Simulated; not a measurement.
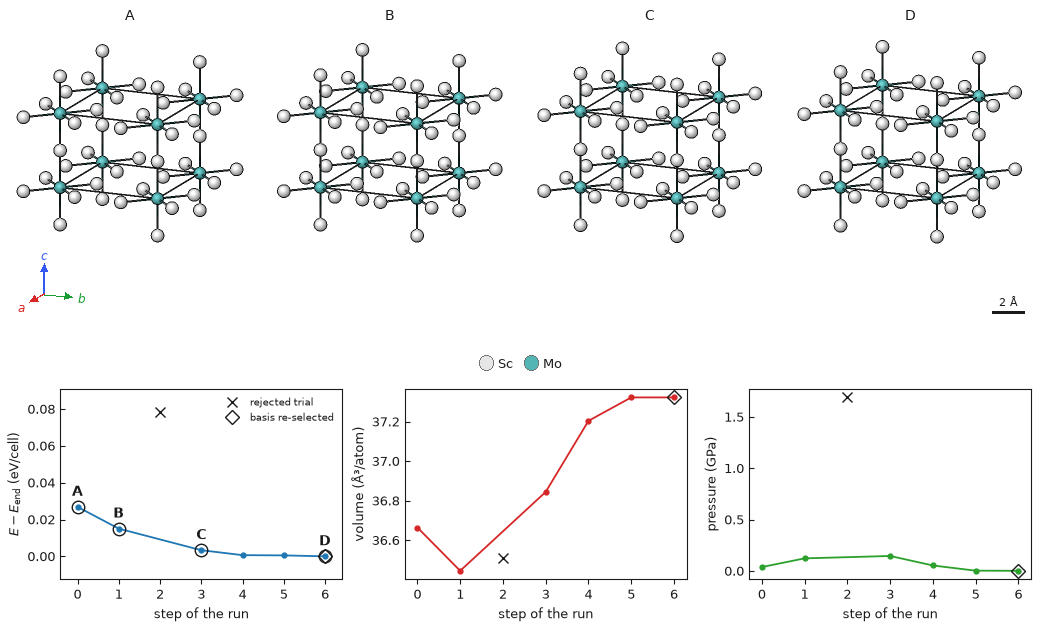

Frames of a relaxation of a crystal of Sc5Mo (a generated structure, set up in P4/mmm), marked on the history of the run. The picture is a ball-and-stick view of the cell of the calculation, seen slightly off an axis.

Computed with DFT PBE, scalar-relativistic, plane waves, PAW. (plane-wave cutoff 420 eV; k-point mesh 6 × 6 × 8; occupations gaussian; smearing width 0.1 eV; no spin polarisation; cell and atoms relaxed; force threshold 0.01 eV/Å; at most 80 steps)

### What happens along the run?

After 4 accepted moves (6 points after the start) the energy has fallen by 26.9 meV per cell of the calculation. The largest force component goes from 0.023 to 0.00023 eV/Å. The pressure goes from 0.04 to 0.00 GPa. The line search rejected the trial step at point 2 of the run, counted from 0. At 1 point the geometry stayed and the basis and grid were re-selected for the new cell (energy shift of 0.5 meV per cell of the calculation at most each time). The largest moves relative to the cell, 0.010 Å, are those of Sc atoms. Mo stays in place. The volume changes by +1.8 %, with a = b 6.727 → 6.663 Å (−0.9 %), c 4.862 → 5.044 Å (+3.7 %). Among the contacts that change: Mo–Sc 2.431 → 2.522 Å, Mo–Sc 2.501 → 2.467 Å, Sc–Sc 3.190 → 3.174 Å. The space group stays P4/mmm (No. 123). Cost: 4 min on 1 thread of Arm Neoverse V1, with other jobs on the host, peak memory 0.66 GiB. Energy changes below include the shifts from bases selected anew. From step 0 to 1: volume −0.6 %, energy −11.8 meV per cell of the calculation. From step 1 to 3: volume +1.1 %, energy −11.7 meV per cell of the calculation. From step 3 to 6: volume +1.3 %, energy −3.3 meV per cell of the calculation.

| step | E − E(0), meV/atom | largest force component, eV/Å | pressure, GPa | volume, Å³/atom | note |
| --- | --- | --- | --- | --- | --- |
| 0 | 0.00 | 0.0231 | 0.04 | 36.664 |  |
| 1 | -1.97 | 0.0744 | 0.12 | 36.445 |  |
| 2 | 8.59 | 0.4587 | 1.69 | 36.508 | rejected |
| 3 | -3.92 | 0.0096 | 0.15 | 36.844 |  |
| 4 | -4.37 | 0.0036 | 0.05 | 37.204 |  |
| 5 | -4.39 | 0.0003 | 0.00 | 37.323 |  |
| 6 | -4.48 | 0.0002 | 0.00 | 37.323 | same geometry, new basis |
